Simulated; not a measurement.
# Molecular dynamics of TiC₁₈ (part 1 of 3)

- system: TiC₁₈ (slab, 19 atoms in the cell)
- method: DFT PBEsol, scalar-relativistic, plane waves, PAW, PAW set soft_1, spin-polarised

It belongs to a series of runs on one base structure; here: dynamics from the last frame of the run before. Figures and captions count atoms from 1; the log counts them from 0 in places.

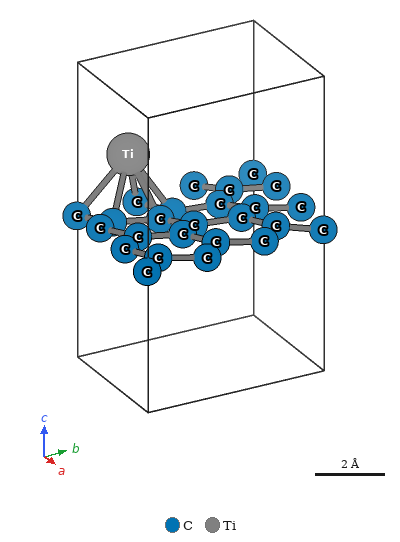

Fig. 1: The structure as given in the input (ball-and-stick view of the cell of the calculation, with the vacuum cut short, seen slightly off an axis). An atom can appear more than once, as a periodic image.

## Input file
```yaml
accuracy: low
crystal:
  lattice:
    - [7.398, 0.0, 0.0]
    - [-3.699, 6.406856, 0.0]
    - [0.0, 0.0, 11.0]
  atoms:
    - { symbol: C, position: [0.00040923, -0.00498325, 0.08642219] }
    - { symbol: C, position: [0.22343743, 0.11077283, 0.09008727] }
    - { symbol: C, position: [-0.00030104, 0.3360659, 0.08567483] }
    - { symbol: C, position: [0.22119894, 0.44991345, 0.07879803] }
    - { symbol: C, position: [-0.00545589, 0.66342556, 0.09201139] }
    - { symbol: C, position: [0.20973165, 0.77765107, 0.10069892] }
    - { symbol: C, position: [0.32738492, -0.00283484, 0.10243905] }
    - { symbol: C, position: [0.56079906, 0.11828554, 0.1004664] }
    - { symbol: C, position: [0.33112195, 0.33710208, 0.08878266] }
    - { symbol: C, position: [0.54750433, 0.44062605, 0.09468024] }
    - { symbol: C, position: [0.33298513, 0.67304012, 0.09172954] }
    - { symbol: C, position: [0.56298407, 0.78174495, 0.10250249] }
    - { symbol: C, position: [0.66616908, 0.00239331, 0.09608195] }
    - { symbol: C, position: [0.88240591, 0.10516369, 0.09364378] }
    - { symbol: C, position: [0.66821516, 0.32955877, 0.10010395] }
    - { symbol: C, position: [0.87722601, 0.43457311, 0.0971024] }
    - { symbol: C, position: [0.6630121, 0.6661659, 0.10599258] }
    - { symbol: C, position: [0.88487166, 0.77187451, 0.10477561] }
    - { symbol: Ti, position: [0.11822698, 0.24008088, 0.24379842], spin: 1.0 }
magnetization:
  spin_polarized: true
basis:
  ecutwfc: 420.0
kpoints:
  mp_grid: { grid: [2, 2, 1] }
hamiltonian:
  xc: pbesol
  pseudopotentials: { kind: paw, paw: { folder: soft_1 } }
scf:
  occupations: { method: fermi_dirac, width: 0.05 }
  lower_state_search: "off"
md:
  timestep: 1.5
  n_steps: 300
  ensemble: nvt_langevin
  temperature: 750.0
  initial_velocities: maxwell_boltzmann
  seed: 502561
  friction: 0.02
```

Launched with:
```bash
dft run input.yaml --threads 2 --pin off --max-ram 5120MiB --backend cpu --events-out ev --progress --plain --runs-dir out
```

## What the program printed
```
Warning: md: disabling space-group detection — thermal motion breaks the input geometry's symmetry, so no spatial operation reduces the k-mesh or symmetrises the density; time reversal is kept, so that k and −k are solved as one point where they differ and the mesh holds both, and exact exchange and, on two spinor components, a DFT+U term hold to it where the run has them: on two components no moment then forms, and a state that bears one, which a typed moment (crystal.atoms[].spin; refused beside efield: under a hybrid functional) reaches, can lie lower, under hf by electronvolts; crystal.symmetry.detect: false (a key that needs symmetry detection or time reversal refuses this as the deck is read) with time_reversal: false beside it drops time reversal too
Warning: [file] the record states the generating functional pbe (its physics header spells it `PBE`), which answers neither for hamiltonian.xc's functional nor for the pbesol family's — results may be inconsistent (PPs are generated against a specific XC)
Warning: [file] the record states the generating functional pbe (its physics header spells it `PBE`), which answers neither for hamiltonian.xc's functional nor for the pbesol family's — results may be inconsistent (PPs are generated against a specific XC)
Engine: dft, x86_64-unknown-linux-gnu
Pseudopotentials: kind: paw
Pseudopotential: C, paw, valence charge 4, recommended cutoff 420 eV (normal), [file]
Pseudopotential: Ti, paw, valence charge 12, recommended cutoff 420 eV (normal), [file]
Functional definition: PBEsol
  exchange = pbesol_x
  correlation = pbesol_c
Crystal: 19 atoms, lattice volume = 521.377 Å³
Basis set: ecut = 420 eV, 10225 PW (Γ), exchange–correlation on 100×100×150 points (8 copies of the dense FFT grid, shifted against one another)
Bands: 62, of which v1, the nominal top of the filled ones, is band 42 counted from 1 (41 counted from 0)
Symmetry: 1 space group operations
k-points: 4
Non-local potential: C, projectors of the file, l = 0: 2, l = 1: 2, l = 2: 1
Non-local potential: Ti, projectors of the file, l = 0: 3, l = 1: 2, l = 2: 3, l = 3: 1
PAW form: soft (Blöchl's): semilocal exchange-correlation on the pseudo side does not see the compensation charge
PAW frozen core: C, regenerated for the run's functional, and the local potential with it (the file was generated under x = pbe(κ = 0.804, μ = 0.2195149727645171), c = pbe(β = 0.06672455060314922))
PAW frozen core: Ti, regenerated for the run's functional, and the local potential with it (the file was generated under x = pbe(κ = 0.804, μ = 0.2195149727645171), c = pbe(β = 0.06672455060314922))
PAW one-centre angular grid: C, 110 points (default); XC on 64 Gauss nodes
PAW one-centre angular grid: Ti, 590 points (default); XC on 64 Gauss nodes
Initial density: superposition of atomic densities (neutral atoms: chi_scale 0, normalization atom)
Starting moments: Σ|m| = 1 μB on 1 of 19 sites
Initial wavefunctions: pseudopotential atomic-orbital guess
Functional: x = pbesol(κ = 0.804, μ = 0.12345679012345678), c = pbesol(β = 0.046)
SCF iter   1: F=—  HF=-6923.946915 eV  |F-HF|=—  |Δ(HF+E_count)|=         —  Δρ=4.38e-2 (↑4.38e-2 ↓3.69e-2)  dr2=5.07e1  dr2_m=4.75e-1  M=0.423 μB ∫|m|=0.458 μB  β_m=0.30  ethr=3.10e-3  ⟨swp⟩=10.8  Hψ=3078  notcnv=0  defer=58
preconditioner: auto → LDOS  [metal: Δε(μ)=0.066 eV  Ē_g=14.513 eV  σ=0.050 eV  W_gap=0.31  n_scr=72 (ndim 8)  ℏωp=13.8 eV  f_vac=0.570  D(μ)=6.33/eV (n_scr^D=22)]
spin=Collinear: LDOS preconditioning applied to the charge; magnetization (m = ρ↑ − ρ↓) channel mixes plain (no charge-response kernel on spin).
SCF iter   2: F=—  HF=-6915.559837 eV  |F-HF|=—  |Δ(HF+E_count)|=    8.39e0  Δρ=2.87e-2 (↑2.87e-2 ↓2.43e-2)  dr2=2.48e1  dr2_m=1.42e-1  M=0.730 μB ∫|m|=0.750 μB  β_m=0.30  ethr=3.10e-3  ⟨swp⟩=3.4  Hψ=1001  notcnv=0  defer=88
SCF iter   3: F=—  HF=-6909.187916 eV  |F-HF|=—  |Δ(HF+E_count)|=    6.37e0  Δρ=1.07e-2 (↑1.07e-2 ↓7.75e-3)  dr2=9.90e-1  dr2_m=1.19e-1  M=1.201 μB ∫|m|=1.272 μB  β_m=1.00  ethr=3.10e-3  ⟨swp⟩=9.4  Hψ=1449  notcnv=0  defer=93
SCF iter   4: F=—  HF=-6909.372822 eV  |F-HF|=—  |Δ(HF+E_count)|=   1.85e-1  Δρ=8.52e-3 (↑8.52e-3 ↓3.76e-3)  dr2=5.52e-1  dr2_m=8.61e-2  M=1.556 μB ∫|m|=1.650 μB  β_m=1.00  ethr=1.18e-3  ⟨swp⟩=9.1  Hψ=1457  notcnv=0  defer=74
SCF iter   5: F=—  HF=-6909.407642 eV  |F-HF|=—  |Δ(HF+E_count)|=   3.48e-2  Δρ=5.16e-3 (↑5.16e-3 ↓2.96e-3)  dr2=2.86e-1  dr2_m=1.93e-2  M=1.788 μB ∫|m|=1.896 μB  β_m=1.00  ethr=6.58e-4  ⟨swp⟩=2.8  Hψ=637  notcnv=0  defer=78
SCF iter   6: F=—  HF=-6909.493765 eV  |F-HF|=—  |Δ(HF+E_count)|=   8.61e-2  Δρ=2.27e-3 (↑2.27e-3 ↓1.56e-3)  dr2=9.21e-2  dr2_m=4.22e-3  M=2.079 μB ∫|m|=2.160 μB  β_m=0.30  ethr=3.40e-4  ⟨swp⟩=4.2  Hψ=984  notcnv=0  defer=80
Mixer restart at iter 6: flushing history
spin-set hold released at iteration 6 (site moments contracting): the magnetisation degrees of freedom join the quasi-Newton model from the next iteration; the mixer history was flushed
SCF iter   7: F=—  HF=-6909.517983 eV  |F-HF|=—  |Δ(HF+E_count)|=   2.42e-2  Δρ=1.43e-3 (↑1.36e-3 ↓1.43e-3)  dr2=2.87e-2  dr2_m=6.90e-3  M=2.183 μB ∫|m|=2.262 μB  β_m=0.62  ethr=1.10e-4  ⟨swp⟩=3.6  Hψ=633  notcnv=0  defer=77
SCF iter   8: F=—  HF=-6909.551324 eV  |F-HF|=—  |Δ(HF+E_count)|=   3.33e-2  Δρ=2.66e-3 (↑2.66e-3 ↓1.44e-3)  dr2=6.22e-2  dr2_m=1.78e-2  M=2.400 μB ∫|m|=2.470 μB  β_m=0.81  ethr=3.41e-5  ⟨swp⟩=4.6  Hψ=961  notcnv=0  defer=76
SCF iter   9: F=—  HF=-6909.566257 eV  |F-HF|=—  |Δ(HF+E_count)|=   1.49e-2  Δρ=3.23e-3 (↑3.23e-3 ↓8.86e-4)  dr2=1.22e-1  dr2_m=1.54e-2  M=2.631 μB ∫|m|=2.700 μB  β_m=0.68  ethr=3.41e-5  ⟨swp⟩=3.6  Hψ=925  notcnv=0  defer=80
SCF iter  10: F=—  HF=-6909.557225 eV  |F-HF|=—  |Δ(HF+E_count)|=   9.03e-3  Δρ=7.10e-4 (↑5.53e-4 ↓7.10e-4)  dr2=2.01e-2  dr2_m=1.62e-4  M=2.687 μB ∫|m|=2.760 μB  β_m=0.84  ethr=3.41e-5  ⟨swp⟩=3.5  Hψ=895  notcnv=0  defer=80
SCF iter  11: F=—  HF=-6909.565220 eV  |F-HF|=—  |Δ(HF+E_count)|=   8.00e-3  Δρ=4.78e-4 (↑4.16e-4 ↓4.78e-4)  dr2=6.27e-3  dr2_m=2.81e-4  M=2.579 μB ∫|m|=2.658 μB  β_m=0.77  ethr=2.39e-5  ⟨swp⟩=3.0  Hψ=799  notcnv=0  defer=80
SCF iter  12: F=—  HF=-6909.568997 eV  |F-HF|=—  |Δ(HF+E_count)|=   3.78e-3  Δρ=2.31e-4 (↑2.31e-4 ↓8.66e-5)  dr2=6.29e-4  dr2_m=7.09e-5  M=2.562 μB ∫|m|=2.638 μB  β_m=0.84  ethr=7.46e-6  ⟨swp⟩=3.5  Hψ=858  notcnv=0  defer=80
SCF iter  13: F=—  HF=-6909.569599 eV  |F-HF|=—  |Δ(HF+E_count)|=   6.02e-4  Δρ=8.01e-5 (↑8.01e-5 ↓5.67e-5)  dr2=1.47e-4  dr2_m=5.00e-6  M=2.566 μB ∫|m|=2.642 μB  β_m=0.82  ethr=7.49e-7  ⟨swp⟩=3.2  Hψ=792  notcnv=0  defer=80
SCF iter  14: F=—  HF=-6909.569608 eV  |F-HF|=—  |Δ(HF+E_count)|=   8.47e-6  Δρ=2.53e-5 (↑2.53e-5 ↓2.33e-5)  dr2=1.32e-5  dr2_m=1.04e-6  M=2.571 μB ∫|m|=2.647 μB  β_m=0.82  ethr=1.75e-7  ⟨swp⟩=2.0  Hψ=772  notcnv=0  defer=80
SCF iter  15: F=—  HF=-6909.569415 eV  |F-HF|=—  |Δ(HF+E_count)|=   1.93e-4  Δρ=2.21e-5 (↑2.21e-5 ↓1.50e-5)  dr2=1.37e-5  dr2_m=9.38e-7  M=2.572 μB ∫|m|=2.649 μB  β_m=0.82  ethr=1.57e-8  ⟨swp⟩=2.1  Hψ=801  notcnv=0  defer=80
SCF iter  16: F=—  HF=-6909.569427 eV  |F-HF|=—  |Δ(HF+E_count)|=   1.18e-5  Δρ=1.20e-5 (↑1.20e-5 ↓6.33e-6)  dr2=4.24e-6  dr2_m=1.71e-7  M=2.573 μB ∫|m|=2.649 μB  β_m=0.77  ethr=1.57e-8  ⟨swp⟩=2.6  Hψ=688  notcnv=0  defer=80
iter 17 did not close the SCF: its close was put off for a magnetic moment that had not settled (scf_convergence_deferred on its scf_iter line)
SCF iter  17: F=-6909.569428 eV  HF=-6909.569428 eV  |F-HF|=2.11e-7  |Δ(HF+E_count)|=   9.19e-7  Δρ=2.34e-6 (↑2.34e-6 ↓1.97e-6)  dr2=9.22e-8  dr2_m=9.49e-9  M=2.573 μB ∫|m|=2.649 μB  β_m=0.77  ethr=1.19e-10  ⟨swp⟩=3.2  Hψ=1934  notcnv=0
SCF iter  18: F=-6909.569428 eV  HF=-6909.569428 eV  |F-HF|=4.53e-8  |Δ(HF+E_count)|=   2.15e-7  Δρ=1.32e-6 (↑1.32e-6 ↓9.14e-7)  dr2=1.91e-8  dr2_m=3.59e-9  M=2.572 μB ∫|m|=2.649 μB  ethr=1.10e-10  ⟨swp⟩=1.9  Hψ=1547  notcnv=0
SCF 1 converged in 18 iterations: F = -6909.569428 eV  dr2 = 1.91e-8
  greatest PAW one-centre occupation: 0.998 electrons in one spin orbital (limit 2), on the Ti atom at site 18 (counted from 0), in its partial waves of l = 0
md step     0: t =     0.00 fs  T =   710.5 K  F+E_penalty+E_count = -6909.56942782 eV  E_kin = 1.745010 eV  (18 SCF iters)
Initial density: handed on by an earlier stage of this run
Starting moments: Σ|m| = 1 μB on 1 of 19 sites; this step starts from the density that it was given
Initial wavefunctions: those handed on with the density
iter 1 solved again at ethr=9.19e-5 eV; its pass at ethr=3.10e-3 eV (dr2=7.72e-2 eV) is discarded
SCF iter   1: F=—  HF=-6909.669779 eV  |F-HF|=—  |Δ(HF+E_count)|=         —  Δρ=2.08e-3 (↑2.08e-3 ↓2.06e-3)  dr2=7.67e-2  dr2_m=2.28e-4  M=2.576 μB ∫|m|=2.653 μB  β_m=0.30  ethr=9.19e-5  ⟨swp⟩=4.1  Hψ=2177  notcnv=0
preconditioner: auto → Resta (q_TF=auto, 2.013 Å⁻¹)  ε∞=2.2  [insulator: Δε(μ)=0.144 eV  Ē_g=12.755 eV  σ=0.050 eV  W_gap=0.61  n_scr=72 (ndim 8)  ℏωp=14.2 eV  f_vac=0.617  D(μ)=4.47/eV (n_scr^D=22)  ε∞_Penn≈2.2  vacuum switching on, ρ_ref=1.2e-2 e/Å³]
spin=Collinear: Resta preconditioning applied to the charge; magnetization (m = ρ↑ − ρ↓) channel mixes plain (no charge-response kernel on spin).
[...]
md step     1: t =     1.50 fs  T =   771.2 K  F+E_penalty+E_count = -6909.64463239 eV  E_kin = 1.893919 eV  (10 SCF iters)
[... from here on the SCF iterations and repeated set-up lines of each step are left out, up to the last step ...]
md step     2: t =     3.00 fs  T =   808.3 K  F+E_penalty+E_count = -6909.62539278 eV  E_kin = 1.985209 eV  (11 SCF iters)
md step     3: t =     4.50 fs  T =   824.3 K  F+E_penalty+E_count = -6909.48000861 eV  E_kin = 2.024395 eV  (10 SCF iters)
md step     4: t =     6.00 fs  T =   769.0 K  F+E_penalty+E_count = -6909.25173882 eV  E_kin = 1.888705 eV  (11 SCF iters)
md step     5: t =     7.50 fs  T =   743.7 K  F+E_penalty+E_count = -6909.02046954 eV  E_kin = 1.826548 eV  (12 SCF iters)
md step     6: t =     9.00 fs  T =   679.3 K  F+E_penalty+E_count = -6908.85348642 eV  E_kin = 1.668335 eV  (11 SCF iters)
md step     7: t =    10.50 fs  T =   649.7 K  F+E_penalty+E_count = -6908.79677331 eV  E_kin = 1.595630 eV  (12 SCF iters)
md step     8: t =    12.00 fs  T =   606.1 K  F+E_penalty+E_count = -6908.83867030 eV  E_kin = 1.488638 eV  (12 SCF iters)
md step     9: t =    13.50 fs  T =   570.6 K  F+E_penalty+E_count = -6908.93690068 eV  E_kin = 1.401339 eV  (12 SCF iters)
md step    10: t =    15.00 fs  T =   628.8 K  F+E_penalty+E_count = -6909.04922259 eV  E_kin = 1.544296 eV  (13 SCF iters)
md step    11: t =    16.50 fs  T =   648.9 K  F+E_penalty+E_count = -6909.13681803 eV  E_kin = 1.593602 eV  (13 SCF iters)
md step    12: t =    18.00 fs  T =   760.6 K  F+E_penalty+E_count = -6909.19526292 eV  E_kin = 1.867964 eV  (13 SCF iters)
md step    13: t =    19.50 fs  T =   827.3 K  F+E_penalty+E_count = -6909.16159401 eV  E_kin = 2.031825 eV  (13 SCF iters)
md step    14: t =    21.00 fs  T =   796.1 K  F+E_penalty+E_count = -6909.06884397 eV  E_kin = 1.955164 eV  (13 SCF iters)
md step    15: t =    22.50 fs  T =   750.1 K  F+E_penalty+E_count = -6908.95664415 eV  E_kin = 1.842238 eV  (12 SCF iters)
md step    16: t =    24.00 fs  T =   709.0 K  F+E_penalty+E_count = -6908.86045451 eV  E_kin = 1.741173 eV  (10 SCF iters)
md step    17: t =    25.50 fs  T =   745.6 K  F+E_penalty+E_count = -6908.87292199 eV  E_kin = 1.831135 eV  (10 SCF iters)
md step    18: t =    27.00 fs  T =   751.6 K  F+E_penalty+E_count = -6908.94624163 eV  E_kin = 1.845804 eV  (12 SCF iters)
md step    19: t =    28.50 fs  T =   856.7 K  F+E_penalty+E_count = -6908.97233627 eV  E_kin = 2.103989 eV  (11 SCF iters)
md step    20: t =    30.00 fs  T =   771.6 K  F+E_penalty+E_count = -6908.91106333 eV  E_kin = 1.895068 eV  (12 SCF iters)
md step    21: t =    31.50 fs  T =   755.9 K  F+E_penalty+E_count = -6908.84918255 eV  E_kin = 1.856536 eV  (12 SCF iters)
md step    22: t =    33.00 fs  T =   739.8 K  F+E_penalty+E_count = -6908.80291778 eV  E_kin = 1.816788 eV  (12 SCF iters)
md step    23: t =    34.50 fs  T =   770.1 K  F+E_penalty+E_count = -6908.71032871 eV  E_kin = 1.891235 eV  (10 SCF iters)
md step    24: t =    36.00 fs  T =   693.5 K  F+E_penalty+E_count = -6908.55487617 eV  E_kin = 1.703261 eV  (12 SCF iters)
md step    25: t =    37.50 fs  T =   675.8 K  F+E_penalty+E_count = -6908.42120544 eV  E_kin = 1.659728 eV  (11 SCF iters)
md step    26: t =    39.00 fs  T =   706.2 K  F+E_penalty+E_count = -6908.35878111 eV  E_kin = 1.734361 eV  (12 SCF iters)
md step    27: t =    40.50 fs  T =   617.0 K  F+E_penalty+E_count = -6908.42032355 eV  E_kin = 1.515243 eV  (12 SCF iters)
md step    28: t =    42.00 fs  T =   615.5 K  F+E_penalty+E_count = -6908.61026248 eV  E_kin = 1.511693 eV  (13 SCF iters)
md step    29: t =    43.50 fs  T =   723.1 K  F+E_penalty+E_count = -6908.83159102 eV  E_kin = 1.775869 eV  (13 SCF iters)
md step    30: t =    45.00 fs  T =   790.4 K  F+E_penalty+E_count = -6909.02370880 eV  E_kin = 1.941088 eV  (13 SCF iters)
md step    31: t =    46.50 fs  T =   796.5 K  F+E_penalty+E_count = -6909.09333028 eV  E_kin = 1.956142 eV  (11 SCF iters)
```

Timing: the PBEsol dynamics run behind this (19 atoms in its input) took 30 min (wall time) on 2 threads of Intel Xeon 6975P-C (Granite Rapids), with a peak memory of 1 GiB. The host was shared with other jobs. The program was a development build.
